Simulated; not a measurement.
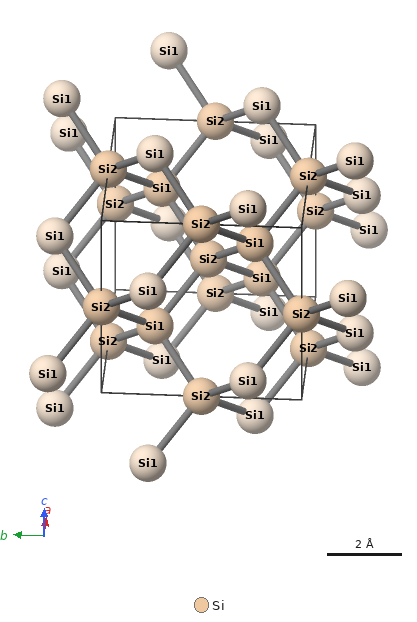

Fig. 1: The structure as given in the input (ball-and-stick view of the cell 4 times as large as that of the calculation, set on its symmetry axes, seen at an oblique angle; neighbours outside the cell are drawn fainter; atoms are numbered from 1 in the order of the input). An atom can appear more than once, as a periodic image.

**Two runs on Si**

System: Si (Fd-3m, 2 atoms in the cell).
Method of run A: DFT, PBE, plane waves, PAW, no spin polarisation.

The structure was made by a generator, so it may or may not be a known phase. Text and figures count atoms from 1; the logs count them from 0 in places.

## Input file, run A
```yaml
crystal:
  lattice:
    - [0.0, 2.7348876228, 2.7348876228]
    - [2.7348876228, 0.0, 2.7348876228]
    - [2.7348876228, 2.7348876228, 0.0]
  atoms:
    - { symbol: Si, position: [0.75, 0.75, 0.75] }
    - { symbol: Si, position: [0.5, 0.5, 0.5] }
basis:
  ecutwfc: 420
kpoints:
  mp_grid: { grid: [8, 8, 8] }
hamiltonian:
  xc: pbe
scf:
  occupations: { method: gaussian, width: 0.02 }
  initial_density: { chi_scale: 0.1 }
output:
  forces: true
  eigenvalues: true
  stress: true
```

Launched with:
```bash
dft run input.yaml --threads 1 --pin off --max-ram 2560MiB --backend cpu --events-out ev --progress --plain --runs-dir out
```

Hardware: 1 thread of Intel Xeon @ 2.70GHz, 189 GiB of memory available, shared host.

## Output, shortened to warnings, some set-up lines, iterations and results (run A)
```
Basis set: ecut = 420 eV, 821 PW (Γ), exchange–correlation on 54×54×54 points (8 copies of the dense FFT grid, shifted against one another)
Symmetry: 48 space group operations
k-points: 29 of 512
Initial density: superposition of atomic densities (chi_scale 0.1, normalization cell)
[...]
SCF iter   1: F=—  HF=-1271.778282 eV  |F-HF|=—  |Δ(HF+E_count)|=         —  Δρ=4.49e-2  dr2=7.52e-1  ethr=3.10e-3  ⟨swp⟩=6.1  Hψ=2076  notcnv=0
SCF iter   2: F=—  HF=-1271.636233 eV  |F-HF|=—  |Δ(HF+E_count)|=   1.42e-1  Δρ=2.01e-2  dr2=1.30e-1  ethr=3.10e-3  ⟨swp⟩=2.1  Hψ=549  notcnv=0
SCF iter   3: F=—  HF=-1271.616083 eV  |F-HF|=—  |Δ(HF+E_count)|=   2.01e-2  Δρ=1.52e-3  dr2=5.81e-4  ethr=1.62e-3  ⟨swp⟩=1.8  Hψ=268  notcnv=0
SCF iter   4: F=—  HF=-1271.616490 eV  |F-HF|=—  |Δ(HF+E_count)|=   4.07e-4  Δρ=2.28e-4  dr2=1.19e-5  ethr=7.27e-6  ⟨swp⟩=2.0  Hψ=464  notcnv=0
SCF iter   5: F=—  HF=-1271.616493 eV  |F-HF|=—  |Δ(HF+E_count)|=   3.32e-6  Δρ=4.54e-5  dr2=9.75e-7  ethr=1.49e-7  ⟨swp⟩=2.3  Hψ=337  notcnv=0
SCF iter   6: F=-1271.616493 eV  HF=-1271.616493 eV  |F-HF|=3.47e-9  |Δ(HF+E_count)|=   2.83e-7  Δρ=4.87e-6  dr2=1.63e-8  ethr=1.25e-9  ⟨swp⟩=5.6  Hψ=1235  notcnv=0
SCF 1 converged in 6 iterations: F = -1271.616493 eV  dr2 = 1.63e-8
SCF converged after 6 iterations
Free energy (F): -1271.616493 eV
Harris-Foulkes:  -1271.616493 eV  (|F-HF|=3.47e-9)
Internal energy: -1271.616493 eV  (E = F + TS)
E sigma→0 (E₀):  -1271.616493 eV
Fermi energy:    6.330810 eV
--- Per-component energies (eV) ---
  E_band       = 8.040878
  E_kinetic    = 80.162425
  E_local      = -56.151295  (includes V_loc(G=0)·N_el)
  E_nonlocal   = 51.746181
  E_hartree    = 15.185406
  E_xc         = -110.125304
  E_vxc        = -93.158241  (∫ρ·V_xc dr)
  E_paw        = -1025.534702  (= ΣΔE_a)
  E_vpaw       = -4.928136  (= ΣTr[D̂ρ^β])
  E_aug_tail   = 0.000013  (compensation charges beyond the density's cutoff)
  E_ewald      = -226.899216
  E_smearing   = -0.000000  (= −TS)
  E_closure    = 0.000000  (closes the sum)
  Σ components = -1271.616493   (vs F -1271.616493, Δ=0.00e0)
--- Forces (eV/Å), atoms counted from 1 ---
  atom   1  Si     0.00000000    -0.00000000    -0.00000000
  atom   2  Si     0.00000000     0.00000000    -0.00000000
  max |Σ_I F_I| component: 4.63e-17 eV/Å
--- Stress (GPa, compression-positive) ---
        0.026946      -0.000000       0.000000
       -0.000000       0.026946       0.000000
        0.000000      -0.000000       0.026946
  P = ⅓ Tr σ = 0.0269 GPa (0.269 kbar)
```

The input of run B differs as follows (lines with − go, lines with + come):
```diff
-  initial_density: { chi_scale: 0.1 }
+  mixing: { algorithm: broyden, beta: 0.95, ndim: 1, preconditioner: none }
+  max_iter: 75
```

Predict how the results change.

Both reach the same energy, so the change doesn't alter the result. The SCF takes 4 iterations against 6. The two runs start from different initial densities, which also moves the count.

## Output, shortened to warnings, some set-up lines, iterations and results (run B)
```
Basis set: ecut = 420 eV, 821 PW (Γ), exchange–correlation on 54×54×54 points (8 copies of the dense FFT grid, shifted against one another)
Symmetry: 48 space group operations
k-points: 29 of 512
Initial density: superposition of atomic densities (neutral atoms: chi_scale 0, normalization atom), corrected by the library's trained network
[...]
SCF iter   1: F=—  HF=-1271.616080 eV  |F-HF|=—  |Δ(HF+E_count)|=         —  Δρ=1.25e-3  dr2=4.00e-4  ethr=1.77e-3  ⟨swp⟩=6.2  Hψ=2103  notcnv=0
SCF iter   2: F=—  HF=-1271.616493 eV  |F-HF|=—  |Δ(HF+E_count)|=   4.13e-4  Δρ=2.00e-4  dr2=1.41e-5  ethr=5.00e-6  ⟨swp⟩=2.2  Hψ=657  notcnv=0  κ⁻¹=1.0e0(r=1)
SCF iter   3: F=—  HF=-1271.616493 eV  |F-HF|=—  |Δ(HF+E_count)|=   2.17e-7  Δρ=2.28e-5  dr2=2.79e-7  ethr=1.77e-7  ⟨swp⟩=2.3  Hψ=352  notcnv=0  κ⁻¹=1.0e0(r=1)
SCF iter   4: F=-1271.616493 eV  HF=-1271.616493 eV  |F-HF|=3.83e-9  |Δ(HF+E_count)|=   7.46e-8  Δρ=3.40e-6  dr2=2.76e-9  ethr=1.25e-9  ⟨swp⟩=5.0  Hψ=1224  notcnv=0
SCF 1 converged in 4 iterations: F = -1271.616493 eV  dr2 = 2.76e-9
SCF converged after 4 iterations
Stability not checked: this state was not tested for a lower state beside it, because the mixer in use, unlike msr1, does not test its closes by its own steps (another_mixer; see scf.mixing.algorithm and scf.lower_state_search)
Free energy (F): -1271.616493 eV
Harris-Foulkes:  -1271.616493 eV  (|F-HF|=3.83e-9)
Internal energy: -1271.616493 eV  (E = F + TS)
E sigma→0 (E₀):  -1271.616493 eV
Fermi energy:    6.330909 eV
--- Per-component energies (eV) ---
  E_band       = 8.041564
  E_kinetic    = 80.162267
  E_local      = -56.150890  (includes V_loc(G=0)·N_el)
  E_nonlocal   = 51.745952
  E_hartree    = 15.185290
  E_xc         = -110.125233
  E_vxc        = -93.158161  (∫ρ·V_xc dr)
  E_paw        = -1025.534677  (= ΣΔE_a)
  E_vpaw       = -4.928097  (= ΣTr[D̂ρ^β])
  E_aug_tail   = 0.000013  (compensation charges beyond the density's cutoff)
  E_ewald      = -226.899216
  E_smearing   = -0.000000  (= −TS)
  E_closure    = -0.000000  (closes the sum)
  Σ components = -1271.616493   (vs F -1271.616493, Δ=0.00e0)
--- Forces (eV/Å), atoms counted from 1 ---
  atom   1  Si    -0.00000000    -0.00000000     0.00000000
  atom   2  Si     0.00000000     0.00000000    -0.00000000
  max |Σ_I F_I| component: 1.85e-17 eV/Å
--- Stress (GPa, compression-positive) ---
        0.026910      -0.000000       0.000000
       -0.000000       0.026910      -0.000000
        0.000000       0.000000       0.026910
  P = ⅓ Tr σ = 0.0269 GPa (0.269 kbar)
```

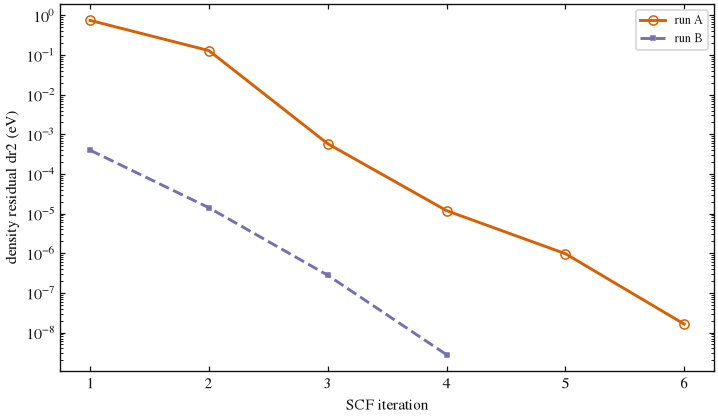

Fig. 2: Convergence of the two runs: density residual dr2 against the SCF iteration. Run A takes 6 iterations in all, and run B takes 4.

## The two runs side by side

```csv
quantity,run A,run B
outcome,converged,converged
free energy per atom (eV),−635.8082,−635.8082
gap on the mesh (eV),0.65,0.65
pressure (GPa),0.03,0.03
largest force (eV/Å),0.000,0.000
SCF iterations,6,4
irreducible k-points,29,29
plane waves at Γ,821,821
wall time (shared host),0.8 s,0.86 s
```

For run B: The input was spoiled on purpose: mixing far too strong (`scf.mixing`). It did no harm here: the run converged to the energy of the sound run within 1 meV per atom.
